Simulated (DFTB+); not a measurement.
**Geometry relaxation, with input and output: C$_{5}$H$_{7}$ (part 1 of 4)**

The run: geometry relaxation of C$_{5}$H$_{7}$, multiplicity 2. Method and program: DFTB2, U-SCC (DFTB+ 25.1).

The run did not end well. The geometry comes from this level: GFN2-xTB.

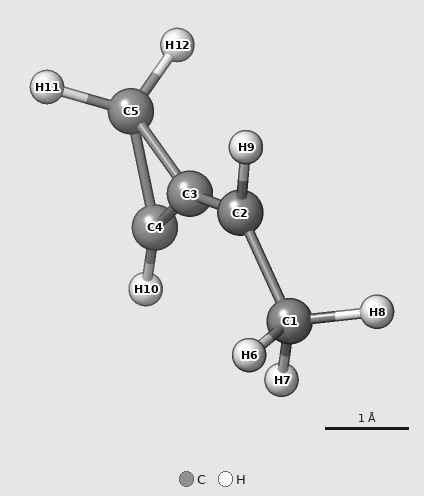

**Figure 1.** The structure as given in the input (ball-and-stick view, seen at a tilt; atoms are numbered from 1 in the order of the input). Bond lengths as drawn: C–C 1.35 to 1.50 Å and C–H 1.06 to 1.09 Å.

Outcome

| quantity | value |
| --- | --- |
| outcome | not converged |
| total energy | −11.072871 hartree |
| basis functions | 27 |
| largest force | 0.001 eV/Å |
| dipole moment | 0.45 D |
| hardware | 1 thread of Intel Xeon (Sapphire Rapids), 64 GiB of memory available, shared host |
| wall time | 7.8 s (CPU time 2.5 s; the host was busy) |
| peak memory | 0.068 GiB |

What went wrong

The run did not converge. Its last values are not results.

Input file (dftb_in.hsd)
```
# DFTB2 geometry optimisation
Geometry = GenFormat {
  <<< "geo.gen"
}
Driver = GeometryOptimisation {
  Optimiser = Rational {}
  MaxSteps = 300
  Convergence = {
    GradElem = 1e-05
  }
  AppendGeometries = Yes
}
Hamiltonian = DFTB {
  SCC = Yes
  SlaterKosterFiles = Type2FileNames {
    Prefix = "slakos/"
    Separator = ""
    Suffix = ".spl"
    LowerCaseTypeName = Yes
  }
  MaxAngularMomentum = {
    C = "p"
    H = "s"
  }
  SCCTolerance = 1e-09
  Filling = Fermi {
    Temperature [Kelvin] = 300
  }
  SpinPolarisation = Colinear {
    UnpairedElectrons = 1
  }
  SpinConstants = {
    ShellResolvedSpin = No
    C = -0.023
    H = -0.072
  }
}
Analysis = {
  PrintForces = Yes
}
Options = {
  WriteResultsTag = Yes
}
InputVersion = 25.1
```

File geo.gen
```
12 C
C H
   1  1     -1.501600     -0.999580      0.779980
   2  1     -0.363620     -0.045080      0.886270
   3  1      0.415660      0.289950     -0.160910
   4  1      0.755190      0.198910     -1.469770
   5  1      1.583600      1.099600     -0.634440
   6  2     -2.439520     -0.504930      1.039970
   7  2     -1.580260     -1.395230     -0.229470
   8  2     -1.371710     -1.828830      1.477180
   9  2     -0.172360      0.390200      1.856480
  10  2      0.600040     -0.182030     -2.446720
  11  2      1.483710      2.176810     -0.740690
  12  2      2.590860      0.800220     -0.357880
```

Command:
```bash
dftb+ > run.log
```

Log
```
|  DFTB+ development version (commit: a23bfb2)

Reading input file 'dftb_in.hsd'
Parser version: 14

--------------------------------------------------------------------------------
Reading SK-files:
./slakos/cc.spl
./slakos/ch.spl
./slakos/hh.spl
Done.

Processed input in HSD format written to 'dftb_pin.hsd'

Starting initialization...
--------------------------------------------------------------------------------
OpenMP threads:              1
Chosen random seed:          1310324535
Current stacksize:           unlimited
Mode:                        Geometry optimisation relaxation
Self consistent charges:     Yes
SCC-tolerance:                 0.100000E-08
Max. scc iterations:                    100
Shell resolved Hubbard:      No
Spin polarisation:           Yes
Nr. of up electrons:            14.000000
Nr. of down electrons:          13.000000
Periodic boundaries:         No
Electronic solver:           Relatively robust
Mixer:                       Broyden mixer
Mixing parameter:                  0.200000
Nr. of chrg. vec. in memory:            100
Max. SCC-cycles:                        100
Max. nr. of geometry steps:             300
Electronic temperature:              0.950045E-03 H      0.258520E-01 eV
Initial charges:             Set automatically (system chrg:   0.000E+00)
Included shells:             C:  s, p
                             H:  s
Spin coupling constants:     C   1(s)-1(s):  -0.230000E-01
                             C   1(s)-2(p):  -0.230000E-01
                             C   2(p)-1(s):  -0.230000E-01
                             C   2(p)-2(p):  -0.230000E-01
                             H   1(s)-1(s):  -0.720000E-01
Extra options:
                             Mulliken analysis
                             Force calculation
Force type                   original

--------------------------------------------------------------------------------

***  Geometry step: 0

 iSCC Total electronic   Diff electronic      SCC error
    1   -0.11359414E+02    0.00000000E+00    0.69502734E+00
    2   -0.11362729E+02   -0.11359414E+02    0.72484435E-01
    3   -0.11363895E+02   -0.33156849E-02    0.47666606E-01
    4   -0.11364709E+02   -0.11659696E-02    0.26060309E-01
    5   -0.11364747E+02   -0.81388910E-03    0.89223506E-02
    6   -0.11364752E+02   -0.37350574E-04    0.46965829E-02
    7   -0.11364753E+02   -0.52134719E-05    0.12703989E-02
    8   -0.11364753E+02   -0.10353276E-05    0.18330967E-03
    9   -0.11364753E+02   -0.52182751E-06    0.53347337E-04
   10   -0.11364753E+02   -0.23444553E-08    0.29322008E-04
   11   -0.11364753E+02   -0.33764813E-09    0.93681913E-05
   12   -0.11364753E+02   -0.17763746E-09    0.27160345E-05
   13   -0.11364753E+02   -0.20801139E-10    0.10122646E-05
   14   -0.11364753E+02   -0.99653619E-12    0.24715475E-06
   15   -0.11364753E+02   -0.21316282E-12    0.53090593E-07
   16   -0.11364753E+02   -0.15987212E-13    0.58744016E-08
   17   -0.11364753E+02    0.17763568E-14    0.47641378E-08
   18   -0.11364753E+02   -0.35527137E-14    0.99830944E-09

Total Energy:                      -11.0698402523 H         -301.2257 eV
Extrapolated to 0K:                -11.0698402523 H         -301.2257 eV
Total Mermin free energy:          -11.0698402523 H         -301.2257 eV
Force related energy:              -11.0698402523 H         -301.2257 eV

total energy  -1.1069840E+01 H       energy change -1.1069840E+01 H
gradient norm  5.5748430E-02 H/a0    max. gradient  2.3651810E-02 H/a0
step length    0.0000000E+00 a0      max. step      0.0000000E+00 a0

--------------------------------------------------------------------------------

***  Geometry step: 1

 iSCC Total electronic   Diff electronic      SCC error
    1   -0.11353354E+02    0.00000000E+00    0.99662859E-02
    2   -0.11353357E+02    0.11399563E-01    0.80367141E-02
    3   -0.11353361E+02   -0.36398708E-05    0.29065880E-02
    4   -0.11353362E+02   -0.38008460E-05    0.66615066E-03
    5   -0.11353362E+02   -0.39953825E-06    0.21016115E-03
    6   -0.11353362E+02   -0.74829559E-07    0.14509982E-03
    7   -0.11353362E+02   -0.13279100E-07    0.74397050E-04
    8   -0.11353362E+02   -0.31447520E-08    0.13039243E-04
    9   -0.11353362E+02   -0.87043261E-09    0.32238928E-05
   10   -0.11353362E+02   -0.16132873E-10    0.20827871E-05
   11   -0.11353362E+02   -0.59330318E-12    0.80283518E-06
   12   -0.11353362E+02   -0.53823612E-12    0.11988568E-06
   13   -0.11353362E+02   -0.79936058E-13    0.20812675E-07
   14   -0.11353362E+02   -0.17763568E-14    0.73280071E-08
   15   -0.11353362E+02   -0.35527137E-14    0.45493549E-08
   16   -0.11353362E+02    0.35527137E-14    0.47298254E-09

Total Energy:                      -11.0715394312 H         -301.2719 eV
Extrapolated to 0K:                -11.0715394312 H         -301.2719 eV
Total Mermin free energy:          -11.0715394312 H         -301.2719 eV
Force related energy:              -11.0715394312 H         -301.2719 eV

total energy  -1.1071539E+01 H       energy change -1.6991789E-03 H
gradient norm  3.0320399E-02 H/a0    max. gradient  1.3370269E-02 H/a0
step length    5.5576239E-02 a0      max. step      2.3578756E-02 a0

--------------------------------------------------------------------------------

***  Geometry step: 2

 iSCC Total electronic   Diff electronic      SCC error
    1   -0.11341142E+02    0.00000000E+00    0.11866502E-01
    2   -0.11341146E+02    0.12219271E-01    0.94074930E-02
    3   -0.11341149E+02   -0.38689372E-05    0.41923033E-02
    4   -0.11341150E+02   -0.27219090E-05    0.10405805E-02
    5   -0.11341150E+02   -0.11746022E-05    0.28244003E-03
    6   -0.11341150E+02   -0.19129098E-06    0.16783926E-03
    7   -0.11341150E+02   -0.72813062E-08    0.60203802E-04
    8   -0.11341150E+02   -0.59929306E-08    0.99502479E-05
    9   -0.11341150E+02   -0.61066530E-09    0.28417947E-05
   10   -0.11341150E+02   -0.12130741E-10    0.20424066E-05
   11   -0.11341150E+02   -0.94324548E-12    0.68199847E-06
   12   -0.11341150E+02   -0.43520743E-12    0.17565404E-06
   13   -0.11341150E+02   -0.55067062E-13    0.14920587E-07
   14   -0.11341150E+02    0.00000000E+00    0.10187780E-07
   15   -0.11341150E+02   -0.17763568E-14    0.29406950E-08
   16   -0.11341150E+02   -0.35527137E-14    0.29384983E-09

Total Energy:                      -11.0722389744 H         -301.2910 eV
Extrapolated to 0K:                -11.0722389744 H         -301.2910 eV
Total Mermin free energy:          -11.0722389744 H         -301.2910 eV
Force related energy:              -11.0722389744 H         -301.2910 eV

total energy  -1.1072239E+01 H       energy change -6.9954321E-04 H
gradient norm  1.9675434E-02 H/a0    max. gradient  8.6148392E-03 H/a0
step length    4.1560070E-02 a0      max. step      2.0542825E-02 a0

--------------------------------------------------------------------------------

***  Geometry step: 3

 iSCC Total electronic   Diff electronic      SCC error
    1   -0.11331706E+02    0.00000000E+00    0.32868393E-02
    2   -0.11331707E+02    0.94439076E-02    0.23010966E-02
    3   -0.11331707E+02   -0.78719373E-06    0.12402583E-02
    4   -0.11331708E+02   -0.12095754E-06    0.15284154E-03
    5   -0.11331708E+02   -0.12790774E-06    0.68531151E-04
    6   -0.11331708E+02   -0.11777514E-07    0.39003954E-04
    7   -0.11331708E+02   -0.25738167E-09    0.19896696E-04
    8   -0.11331708E+02   -0.93310248E-10    0.19681140E-05
    9   -0.11331708E+02   -0.22138735E-10    0.57717262E-06
   10   -0.11331708E+02   -0.63771211E-12    0.98593625E-07
   11   -0.11331708E+02   -0.37303494E-13    0.74184550E-07
   12   -0.11331708E+02   -0.71054274E-14    0.27884372E-07
   13   -0.11331708E+02   -0.17763568E-14    0.63323224E-08
   14   -0.11331708E+02    0.17763568E-14    0.95258612E-09

Total Energy:                      -11.0726591482 H         -301.3024 eV
Extrapolated to 0K:                -11.0726591482 H         -301.3024 eV
Total Mermin free energy:          -11.0726591482 H         -301.3024 eV
Force related energy:              -11.0726591482 H         -301.3024 eV

total energy  -1.1072659E+01 H       energy change -4.2017374E-04 H
gradient norm  9.8765213E-03 H/a0    max. gradient  5.3711038E-03 H/a0
step length    4.2498135E-02 a0      max. step      2.4647561E-02 a0

--------------------------------------------------------------------------------

***  Geometry step: 4

 iSCC Total electronic   Diff electronic      SCC error
    1   -0.11327262E+02    0.00000000E+00    0.32442608E-02
    2   -0.11327262E+02    0.44451343E-02    0.27045707E-02
    3   -0.11327263E+02   -0.10421043E-06    0.51977863E-03
    4   -0.11327263E+02   -0.12510135E-06    0.11034658E-03
    5   -0.11327263E+02   -0.28922642E-07    0.70842918E-04
    6   -0.11327263E+02   -0.23374458E-08    0.31680996E-04
    7   -0.11327263E+02   -0.16638957E-09    0.87628981E-05
    8   -0.11327263E+02   -0.16746426E-09    0.44262822E-05
    9   -0.11327263E+02   -0.40412118E-10    0.96489517E-06
   10   -0.11327263E+02   -0.81357143E-12    0.14325035E-06
   11   -0.11327263E+02   -0.58619776E-13    0.74150224E-07
   12   -0.11327263E+02   -0.35527137E-14    0.36346389E-07
   13   -0.11327263E+02    0.00000000E+00    0.39804662E-08
   14   -0.11327263E+02    0.00000000E+00    0.11557148E-08
   15   -0.11327263E+02   -0.35527137E-14    0.19942625E-09

Total Energy:                      -11.0727578009 H         -301.3051 eV
Extrapolated to 0K:                -11.0727578009 H         -301.3051 eV
Total Mermin free energy:          -11.0727578009 H         -301.3051 eV
Force related energy:              -11.0727578009 H         -301.3051 eV

total energy  -1.1072758E+01 H       energy change -9.8652703E-05 H
gradient norm  5.3180386E-03 H/a0    max. gradient  2.6517031E-03 H/a0
step length    2.0636360E-02 a0      max. step      9.5153055E-03 a0

--------------------------------------------------------------------------------

***  Geometry step: 5

 iSCC Total electronic   Diff electronic      SCC error
    1   -0.11326226E+02    0.00000000E+00    0.17931641E-02
    2   -0.11326226E+02    0.10365877E-02    0.15718089E-02
    3   -0.11326226E+02   -0.12493927E-06    0.63339695E-03
    4   -0.11326226E+02   -0.66622190E-07    0.19482987E-03
    5   -0.11326226E+02   -0.28499754E-07    0.44452148E-04
    6   -0.11326226E+02   -0.58634431E-08    0.13606739E-04
    7   -0.11326226E+02   -0.32522252E-09    0.75854457E-05
    8   -0.11326226E+02   -0.67945649E-11    0.26166337E-05
    9   -0.11326226E+02   -0.14512835E-10    0.54457706E-06
   10   -0.11326226E+02   -0.40678572E-12    0.22227014E-06
   11   -0.11326226E+02   -0.72830630E-13    0.31252398E-07
   12   -0.11326226E+02   -0.35527137E-14    0.21399990E-07
   13   -0.11326226E+02    0.00000000E+00    0.26183392E-08
   14   -0.11326226E+02    0.00000000E+00    0.75411999E-09

Total Energy:                      -11.0727911587 H         -301.3060 eV
Extrapolated to 0K:                -11.0727911587 H         -301.3060 eV
Total Mermin free energy:          -11.0727911587 H         -301.3060 eV
Force related energy:              -11.0727911587 H         -301.3060 eV

total energy  -1.1072791E+01 H       energy change -3.3357810E-05 H
gradient norm  4.0605823E-03 H/a0    max. gradient  1.6835437E-03 H/a0
step length    1.0391481E-02 a0      max. step      5.3090962E-03 a0

--------------------------------------------------------------------------------

***  Geometry step: 6

 iSCC Total electronic   Diff electronic      SCC error
    1   -0.11325697E+02    0.00000000E+00    0.16029170E-02
    2   -0.11325697E+02    0.52903303E-03    0.12597619E-02
    3   -0.11325698E+02   -0.16850806E-06    0.70063966E-03
    4   -0.11325698E+02   -0.74054073E-07    0.20787793E-03
    5   -0.11325698E+02   -0.17149956E-07    0.35151804E-04
    6   -0.11325698E+02   -0.55745826E-08    0.13714530E-04
    7   -0.11325698E+02   -0.35671377E-09    0.87871659E-05
    8   -0.11325698E+02   -0.51123550E-11    0.23505675E-05
    9   -0.11325698E+02   -0.11246115E-10    0.37498857E-06
   10   -0.11325698E+02   -0.36060044E-12    0.11146083E-06
   11   -0.11325698E+02   -0.24868996E-13    0.33506913E-07
   12   -0.11325698E+02   -0.53290705E-14    0.17510979E-07
   13   -0.11325698E+02    0.17763568E-14    0.29871166E-08
   14   -0.11325698E+02   -0.17763568E-14    0.73851442E-09

Total Energy:                      -11.0728195651 H         -301.3068 eV
Extrapolated to 0K:                -11.0728195651 H         -301.3068 eV
Total Mermin free energy:          -11.0728195651 H         -301.3068 eV
Force related energy:              -11.0728195651 H         -301.3068 eV

total energy  -1.1072820E+01 H       energy change -2.8406403E-05 H
gradient norm  3.3417332E-03 H/a0    max. gradient  1.2294303E-03 H/a0
step length    1.2898907E-02 a0      max. step      5.4131733E-03 a0

--------------------------------------------------------------------------------

***  Geometry step: 7

 iSCC Total electronic   Diff electronic      SCC error
    1   -0.11325790E+02    0.00000000E+00    0.51595909E-03
    2   -0.11325790E+02   -0.92742712E-04    0.28702889E-03
    3   -0.11325790E+02   -0.81107778E-07    0.18424338E-03
    4   -0.11325790E+02   -0.25371023E-07    0.77534819E-04
    5   -0.11325790E+02   -0.37760373E-08    0.12044776E-04
    6   -0.11325790E+02   -0.18828139E-09    0.31337482E-05
    7   -0.11325790E+02   -0.11349144E-10    0.16862965E-05
    8   -0.11325790E+02   -0.25224267E-12    0.64456642E-06
    9   -0.11325790E+02   -0.78337337E-12    0.90696233E-07
   10   -0.11325790E+02   -0.28421709E-13    0.27232304E-07
   11   -0.11325790E+02   -0.17763568E-14    0.77989788E-08
   12   -0.11325790E+02    0.00000000E+00    0.69468582E-08
   13   -0.11325790E+02    0.00000000E+00    0.13135157E-08
   14   -0.11325790E+02    0.17763568E-14    0.22305002E-09

Total Energy:                      -11.0728338750 H         -301.3071 eV
Extrapolated to 0K:                -11.0728338750 H         -301.3071 eV
Total Mermin free energy:          -11.0728338750 H         -301.3071 eV
Force related energy:              -11.0728338750 H         -301.3071 eV
```
